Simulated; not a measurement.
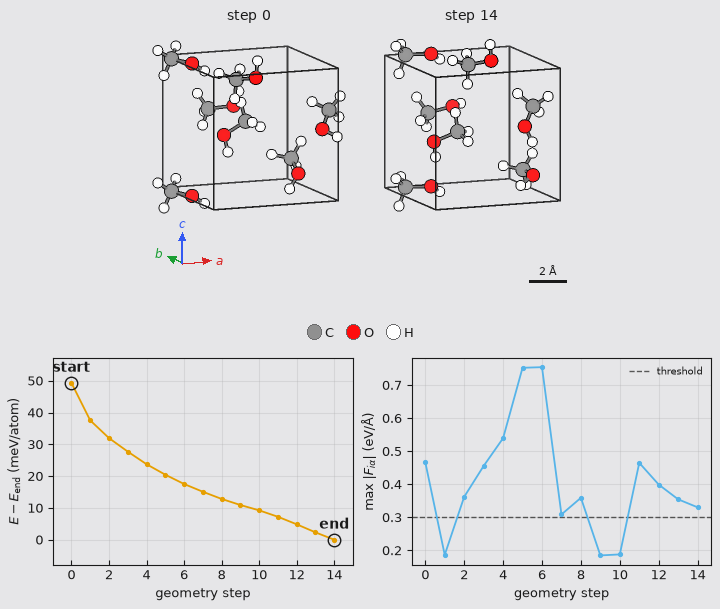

First and last geometry of a relaxation of an amorphous cell of composition H₄CO, with the history of the run. A ball-and-stick model of the cell of the calculation, seen slightly off an axis.

The cell holds 6 CH3OH. The run prepares the start of a later molecular dynamics calculation, from a guessed geometry.

Method: DFT PBE-D3(BJ), scalar-relativistic, plane waves, PAW. Settings: plane-wave cutoff 420 eV; k-point mesh 1 × 1 × 1; occupations fermi dirac; smearing width 0.02 eV; no spin polarisation; atoms relaxed in a fixed cell; force threshold 0.3 eV/Å; at most 15 steps.

Question: Did the run converge, and what did it change?

Answer: The relaxation stopped without meeting its thresholds, so the last structure isn't shown to be converged. It used up its limit of 15 steps. Over 14 geometry steps the energy falls by 49.3 meV per atom. The largest force component goes from 0.47 to 0.33 eV/Å. The forces were under the threshold at step 1 (counted from 0), but the run went on from there. The atom that moves furthest is an H atom (1.59 Å roughly along [−3 2 −1]). By element the largest moves are H 1.59 Å, O 1.34 Å, C 1.06 Å. The cell stays as it was. Among the contacts that change: C–O 1.423 → 1.448 Å, H–O 0.970 → 0.987 Å, C–H 1.097 → 1.107 Å. Bond angles that change, for instance: C–O–H 107.4° → 111.7°, H–C–H 108.8° → 106.3°.

Limits of the set-up: the program's low-accuracy preset was used; the periodic images lie only 7.4 Å apart, so the values are limited by the cell's size.

Time and hardware: the PBE-D3(BJ) relaxation behind this (36 atoms in its input) lasted 35 s of wall time on one thread of Arm Neoverse V2, with a peak memory of 0.4 GiB. Launch command: `dft run input.yaml --threads 1 --pin off --max-ram 3072MiB --backend cpu --events-out ev --progress --plain --runs-dir out`. The host was shared with other jobs. The program was a development build.
